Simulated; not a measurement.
# Molecular dynamics of CH$_{5}$ClFNSi$_{2}$ (part 2 of 2)

CH$_{5}$ClFNSi$_{2}$; UKS revPBE/6-31G*. The geometry comes from this level: PBE0-D4/def2-TZVP.

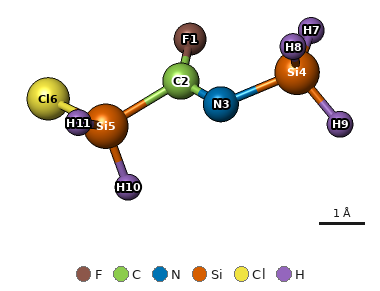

Figure 1. The geometry at step 25 of the log (ball-and-stick view, seen at a tilt; atoms are numbered from 1 in the order of the input).

```
Total energy: -33595.06378438 eV, -1234.5958225237 hartree
Atom 0 at    -1.186089     1.269713     0.186468 Å, force    -0.641387     1.271907     0.142148 eV/Å
Atom 1 at    -0.100323     0.558484    -0.154597 Å, force     0.025078    -1.935523     0.389242 eV/Å
Atom 2 at     0.107922    -0.578079     0.389319 Å, force     1.142015     1.605215    -1.705114 eV/Å
Atom 3 at    -0.547406    -1.328531     1.759262 Å, force    -1.294039    -0.196434     2.797161 eV/Å
Atom 4 at     0.852689     0.959992    -1.738493 Å, force     0.209716     0.683711    -1.069449 eV/Å
Atom 5 at     0.277627     2.825360    -2.581785 Å, force     0.136978    -0.458100     0.336117 eV/Å
Atom 6 at    -1.468612    -0.501735     2.781535 Å, force     0.826805    -0.440888    -0.947532 eV/Å
Atom 7 at    -1.436673    -2.452991     1.366076 Å, force     0.071593    -0.296637    -0.226338 eV/Å
Atom 8 at     0.657062    -1.773433     2.546029 Å, force    -0.182750    -0.141828    -0.037013 eV/Å
Atom 9 at     2.364666     0.989740    -1.646434 Å, force    -0.431902    -0.114493     0.264582 eV/Å
Atom 10 at     0.377771    -0.090790    -2.697016 Å, force     0.137892     0.023070     0.056196 eV/Å
Dipole moment:     0.148465    -0.215012     0.038669 e Å
```

## Trajectory as extended XYZ (Å, eV, eV/Å), 9 of the 51 frames kept, from step=0 to step=50
```
11
Properties=species:S:1:pos:R:3:forces:R:3 step=0 time_fs=0.0 energy=-33595.36811 temperature=500.0
F    -1.1559    1.3211    0.1317   -0.7638   0.7475   0.1875
C    -0.1553    0.4848   -0.2446    0.0390   0.8043  -0.7578
N     0.1288   -0.5532    0.3680    0.7818  -1.3779   0.3542
Si   -0.5387   -1.3069    1.7925   -0.1402  -0.0993   0.2476
Si    0.8191    0.9496   -1.8043    0.1024  -0.2860   0.0838
Cl    0.2863    2.8020   -2.4853   -0.1630   0.6692  -0.2836
H    -1.6822   -0.5778    2.3977   -0.2473   0.0948   0.1850
H    -0.9701   -2.6649    1.3837   -0.0865  -0.2797  -0.0419
H     0.5689   -1.4027    2.7730    0.1984  -0.0477   0.2138
H     2.2528    0.9483   -1.4500    0.3093  -0.0131   0.0378
H     0.5119   -0.0575   -2.8420   -0.0301  -0.2120  -0.2263
11
Properties=species:S:1:pos:R:3:forces:R:3 step=6 time_fs=6.0 energy=-33595.16178 temperature=325.0
F    -1.1790    1.3417    0.1774   -0.0193  -0.1032  -0.4101
C    -0.2084    0.4513   -0.2650    0.2393   1.3237  -0.3249
N     0.1521   -0.5350    0.4032    0.7593  -0.9597  -0.7158
Si   -0.5220   -1.3116    1.7700   -1.9806   0.2281   2.2147
Si    0.8290    0.9551   -1.8227    0.5340  -0.7898   0.2369
Cl    0.2903    2.7886   -2.4859   -0.3652   1.0718  -0.3965
H    -1.7299   -0.4863    2.3806    0.8885  -0.5602  -0.3427
H    -1.1703   -2.6298    1.4304    0.4096   0.0261  -0.1896
H     0.4876   -1.4513    2.8861    0.0179  -0.0834  -0.3794
H     2.2890    1.0346   -1.4124   -0.4274  -0.1504  -0.0060
H     0.6630   -0.0152   -2.9649   -0.0561  -0.0030   0.3133
11
Properties=species:S:1:pos:R:3:forces:R:3 step=12 time_fs=12.0 energy=-33594.98407 temperature=174.5
F    -1.2030    1.3609    0.2159    0.4148  -0.6772  -0.8163
C    -0.2523    0.4507   -0.2911    1.2822  -0.5899   1.6562
N     0.1920   -0.5372    0.4187   -0.3496   1.3387  -2.6258
Si   -0.5260   -1.3151    1.7711   -0.3490  -1.1066   0.9676
Si    0.8439    0.9516   -1.8379   -0.3529  -0.6649   0.4180
Cl    0.2910    2.7853   -2.4904   -0.3954   1.0768  -0.4465
H    -1.5791   -0.5153    2.2989   -1.1800   0.9165   0.7394
H    -1.2432   -2.6046    1.4128    0.5090   0.0941  -0.1933
H     0.4328   -1.5297    2.8980    0.2806  -0.1260  -0.1990
H     2.2334    1.0748   -1.3648    0.3220  -0.1247   0.2467
H     0.7890    0.0097   -3.0038   -0.1818  -0.1368   0.2529
11
Properties=species:S:1:pos:R:3:forces:R:3 step=19 time_fs=19.0 energy=-33595.06296 temperature=242.9
F    -1.2217    1.3678    0.2426    0.5686  -0.9571  -0.7940
C    -0.2616    0.4432   -0.2752    0.6918   1.6651  -0.4130
N     0.2288   -0.5127    0.3708   -0.5888  -1.3062   0.5622
Si   -0.5417   -1.3264    1.7898   -0.6573   1.4273   0.4419
Si    0.8577    0.9387   -1.8469   -0.1385  -0.0590   1.3620
Cl    0.2872    2.7942   -2.5011   -0.1752   0.5639  -0.4020
H    -1.6483   -0.3654    2.3913    0.8140  -0.9221  -0.2749
H    -1.1570   -2.5814    1.2984   -0.1062  -0.2269  -0.1494
H     0.4804   -1.6677    2.8317    0.0541   0.0837  -0.1117
H     2.2369    1.0663   -1.2364   -0.2815  -0.0967  -0.2231
H     0.8620   -0.0359   -2.9697   -0.1812  -0.1720   0.0018
11
Properties=species:S:1:pos:R:3:forces:R:3 step=25 time_fs=25.0 energy=-33595.08200 temperature=260.9
F    -1.2270    1.3556    0.2501    0.4664  -0.7363  -0.5846
C    -0.2447    0.4773   -0.2651    0.6549   0.9988  -0.5466
N     0.2438   -0.5160    0.3341   -1.0064  -0.9905   1.2106
Si   -0.5613   -1.3236    1.8100    1.3445  -0.6131  -1.5191
Si    0.8661    0.9260   -1.8381   -0.7289  -0.0136   0.8906
Cl    0.2819    2.8081   -2.5146    0.0721  -0.0083  -0.2868
H    -1.5481   -0.4500    2.4414   -0.5172   0.1838   0.4137
H    -1.0955   -2.6104    1.1618   -0.0842   0.5548   0.4343
H     0.5512   -1.7616    2.7404   -0.2673   0.2488  -0.0845
H     2.1951    1.0276   -1.1797    0.2188   0.0494  -0.2193
H     0.8561   -0.1300   -2.9285   -0.1528   0.3262   0.2917
11
Properties=species:S:1:pos:R:3:forces:R:3 step=31 time_fs=31.0 energy=-33595.11160 temperature=290.6
F    -1.2237    1.3302    0.2466    0.3722  -0.2171  -0.5151
C    -0.2084    0.5349   -0.2664    0.7828  -1.8550   1.1452
N     0.2338   -0.5392    0.3236   -1.5006   1.4937   0.0518
Si   -0.5673   -1.3241    1.8137    0.8028   0.7611  -1.2074
Si    0.8665    0.9145   -1.8174   -0.4673   1.0884   0.9774
Cl    0.2773    2.8220   -2.5310    0.2324  -0.5101  -0.1129
H    -1.5664   -0.5193    2.6047    0.0683  -0.1313  -0.1137
H    -1.0841   -2.5157    1.1369   -0.6228  -0.5360  -0.0046
H     0.5641   -1.7854    2.6388    0.2630   0.0240   0.4156
H     2.2142    1.0027   -1.1993    0.2418   0.0991  -0.2391
H     0.7955   -0.1521   -2.8240   -0.1726  -0.2169  -0.3973
11
Properties=species:S:1:pos:R:3:forces:R:3 step=38 time_fs=38.0 energy=-33595.21656 temperature=387.7
F    -1.2113    1.2960    0.2307    0.2160   0.4028  -0.3665
C    -0.1443    0.5483   -0.2328   -0.8512  -0.1583   0.3532
N     0.1811   -0.5322    0.3193    0.0461  -0.7323   1.2131
Si   -0.5614   -1.3186    1.7999   -0.0572  -0.5227  -0.3877
Si    0.8611    0.9157   -1.7812    0.2005   0.8871  -0.5703
Cl    0.2746    2.8321   -2.5514    0.2680  -0.8217   0.1362
H    -1.5715   -0.6241    2.7430    0.5088  -0.0477  -0.5905
H    -1.2714   -2.5241    1.1595    0.2795   0.4315   0.3946
H     0.6233   -1.7800    2.6357   -0.3295   0.1373  -0.2417
H     2.3000    1.0083   -1.3306   -0.2749  -0.0188  -0.2062
H     0.6585   -0.1986   -2.7971   -0.0061   0.4427   0.2656
11
Properties=species:S:1:pos:R:3:forces:R:3 step=44 time_fs=44.0 energy=-33595.14661 temperature=336.2
F    -1.1965    1.2739    0.2097   -0.2488   1.0198  -0.1035
C    -0.1095    0.5493   -0.1906   -0.9979   0.6370  -0.3960
N     0.1332   -0.5398    0.3441    0.9962  -1.6556   1.0814
Si   -0.5548   -1.3185    1.7806    0.3047  -1.0013  -0.6258
Si    0.8576    0.9300   -1.7547   -0.2486   1.3677  -0.8207
Cl    0.2751    2.8324   -2.5679    0.2123  -0.7684   0.2849
H    -1.4520   -0.6991    2.7145   -0.7652   1.1159   0.6566
H    -1.3846   -2.4563    1.2804    0.1999  -0.2365  -0.1556
H     0.6069   -1.7438    2.5884    0.3291  -0.2471   0.0731
H     2.3108    1.0105   -1.5157    0.2841  -0.0620   0.1970
H     0.5260   -0.1318   -2.7287   -0.0659  -0.1693  -0.1914
11
Properties=species:S:1:pos:R:3:forces:R:3 step=50 time_fs=50.0 energy=-33595.06373 temperature=273.7
F    -1.1861    1.2697    0.1865   -0.6414   1.2719   0.1421
C    -0.1003    0.5585   -0.1546    0.0251  -1.9355   0.3892
N     0.1079   -0.5781    0.3893    1.1420   1.6052  -1.7051
Si   -0.5474   -1.3285    1.7593   -1.2940  -0.1964   2.7972
Si    0.8527    0.9600   -1.7385    0.2097   0.6837  -1.0694
Cl    0.2776    2.8254   -2.5818    0.1370  -0.4581   0.3361
H    -1.4686   -0.5017    2.7815    0.8268  -0.4409  -0.9475
H    -1.4367   -2.4530    1.3661    0.0716  -0.2966  -0.2263
H     0.6571   -1.7734    2.5460   -0.1827  -0.1418  -0.0370
H     2.3647    0.9897   -1.6464   -0.4319  -0.1145   0.2646
H     0.3778   -0.0908   -2.6970    0.1379   0.0231   0.0562
```

The run was set up as follows.

## Input
```yaml
crystal:
  periodic: [false, false, false]
  atoms:
    - {symbol: F, position_ang: [-1.155891, 1.321115, 0.131728]}
    - {symbol: C, position_ang: [-0.155345, 0.484755, -0.244556]}
    - {symbol: N, position_ang: [0.128777, -0.553192, 0.367962]}
    - {symbol: Si, position_ang: [-0.538718, -1.306935, 1.792529]}
    - {symbol: Si, position_ang: [0.819098, 0.949564, -1.804294]}
    - {symbol: Cl, position_ang: [0.286254, 2.801985, -2.485262]}
    - {symbol: H, position_ang: [-1.682222, -0.577751, 2.397702]}
    - {symbol: H, position_ang: [-0.970070, -2.664857, 1.383691]}
    - {symbol: H, position_ang: [0.568877, -1.402651, 2.773030]}
    - {symbol: H, position_ang: [2.252831, 0.948336, -1.449967]}
    - {symbol: H, position_ang: [0.511909, -0.057468, -2.841963]}
basis:
  gaussian: {orbitals: "6-31G*"}
magnetization: {spin_polarized: true, initial_magnetization: 0}
hamiltonian: {xc: {name: revPBE}}
md: {timestep: 1 fs, n_steps: 50, ensemble: nvt_nose_hoover, temperature: 500, initial_velocities: maxwell_boltzmann, seed: 11}
```

Launch command:
```bash
dft run in.yaml --threads 4 --pin off --events-out ev --progress --plain --max-ram 10444MiB
```

## Results in brief

- outcome: finished
- mean temperature over the second half: 317 K
- trajectory: 50 steps, 50 fs
- ensemble: nvt_nose_hoover
- temperature in the input: 500 K
- time step: 1 fs
- potential energy (last step): −33595.0638 eV
- SCF solution under orbital rotations (last step): stable
- largest force (length of the vector) (last step): 3.088 eV/Å
- dipole moment (last step): 1.27 D
- hardware: 4 threads of Intel Xeon, 15 GiB of memory available, shared host
- wall time: 56 s (CPU time 3.5 min)
- peak memory: 0.22 GiB

So short a trajectory is not equilibrated. The mean temperature stays far from the 500 K of the thermostat over the second half: the run isn't equilibrated.
